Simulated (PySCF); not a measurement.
## Electronic structure of C8H9NSi (SMILES C#C/C(=C\C#N)C(=C)C[SiH3]) in real space

Input

```
{"job": {"kind": "nmr", "xc": "PBE0", "basis": "pcSseg-1"}, "charge": 0, "multiplicity": 1}
C      1.562939     1.966051     0.924976
C      1.231274     0.845366     0.647759
C      0.869536    -0.487106     0.335849
C      1.815752    -1.451739     0.432288
C      3.136402    -1.167154     0.800974
N      4.223793    -0.953242     1.103807
C     -0.524996    -0.750563    -0.032775
C     -0.872119    -1.828927    -0.737582
C     -1.535028     0.269411     0.379103
Si    -1.836729     1.552266    -1.009286
H      1.853566     2.945000     1.165056
H      1.590240    -2.491285     0.242412
H     -1.901828    -2.010218    -0.993961
H     -0.160134    -2.550631    -1.098237
H     -1.211474     0.778146     1.287006
H     -2.480507    -0.228490     0.597342
H     -2.807027     2.526625    -0.509363
H     -0.584208     2.207696    -1.376484
H     -2.379256     0.838043    -2.166347
```

Run with:

```sh
OMP_NUM_THREADS=1 python probes_run.py task.json out
```

Geometry: GFN2-xTB.

The calculation used PBE0/pcSseg-1, SCF density, gas phase, non-relativistic (PySCF 2.14.0).

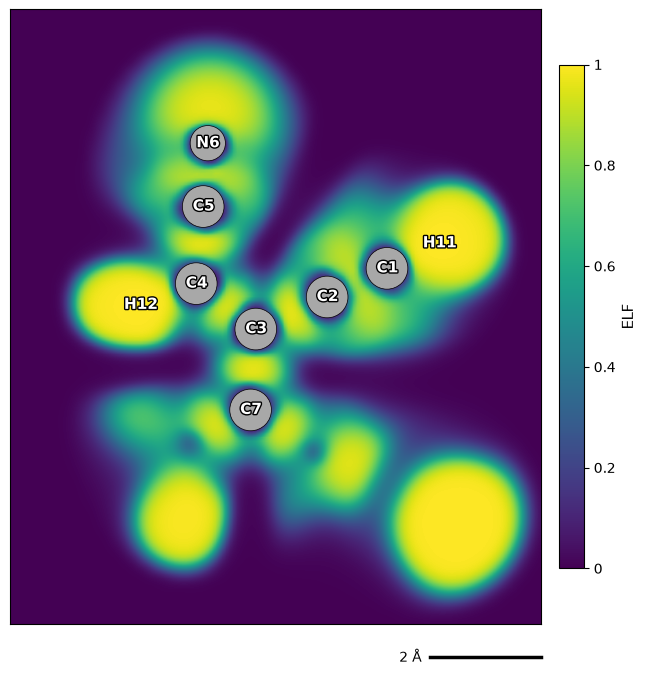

Figure 1. ELF on the plane of atoms C4, C3 and C7. Grey discs cover the atomic cores.

**Read the bonding off the picture.**

The plane passes through C, N and H nuclei.
C–N (1.15 Å): the ELF peaks at about 0.85 between the atoms; a short, multiple covalent bond.
C–C (1.20 Å): the ELF peaks at about 0.85 between the atoms; a short, multiple covalent bond.
C–H (1.05 Å): the ELF climbs to about 1 towards the hydrogen, as it does in any bond to H (an ordinary covalent bond to hydrogen).
C–C (1.35 Å): the ELF peaks at about 0.95 between the atoms (a covalent bond).
The ELF also peaks beside N6, away from the bonds: lone-pair regions.

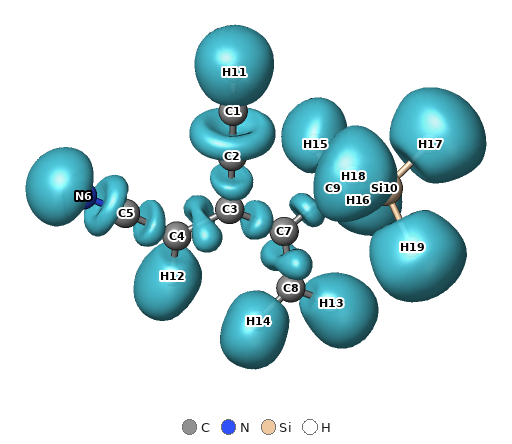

Figure 2. Isosurface of the ELF at 0.8 (cyan), seen at a tilt. Core shells and regions of very low density are left out.

**Describe the localisation domains.**

The surface consists of seven regions between bonded C–C atoms (shared pairs), one region between bonded C–N atoms (shared pairs), one region between bonded C–Si atoms (shared pairs), nine regions around hydrogen nuclei and one lobe on N, pointing away from the bonds (lone pairs).

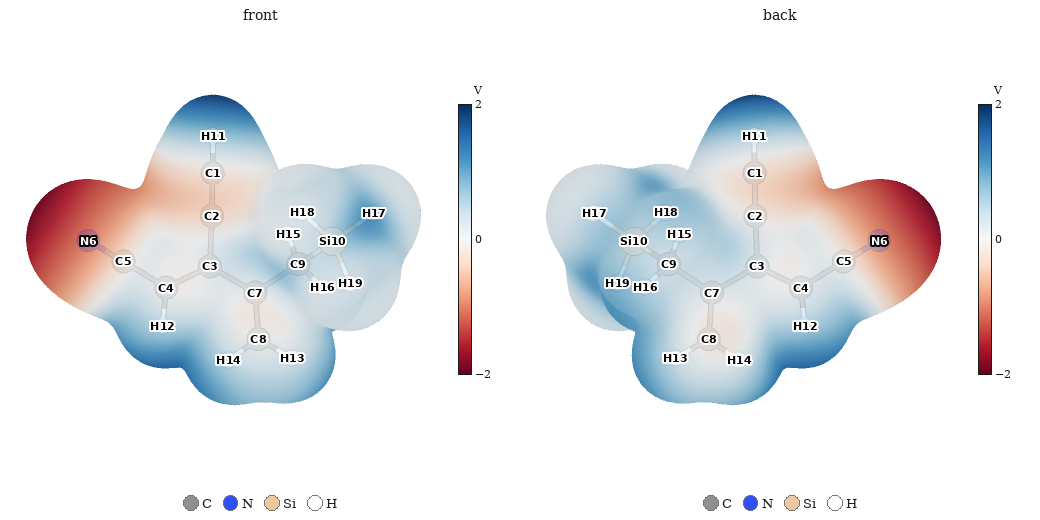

Figure 3. The molecular electrostatic potential painted on the density surface at 0.002 e/bohr³, seen from the front and from behind; red is negative and blue positive.

**Where is the surface potential most negative and most positive?**

The most negative region (about −1.9 V) lies over N6, the most positive (about +1.8 V) over H11. N6 is a likely acceptor of a hydrogen bond.

**What dipole moment does the calculation give?**

Its dipole moment is 4.29 D.

Run time: the PBE0/pcSseg-1 NMR shielding run behind this (19 atoms in its input) took 1.9 min of wall time on one thread of Arm Neoverse N1, with a peak memory of 1 GiB. The host was shared, so the time is rough.
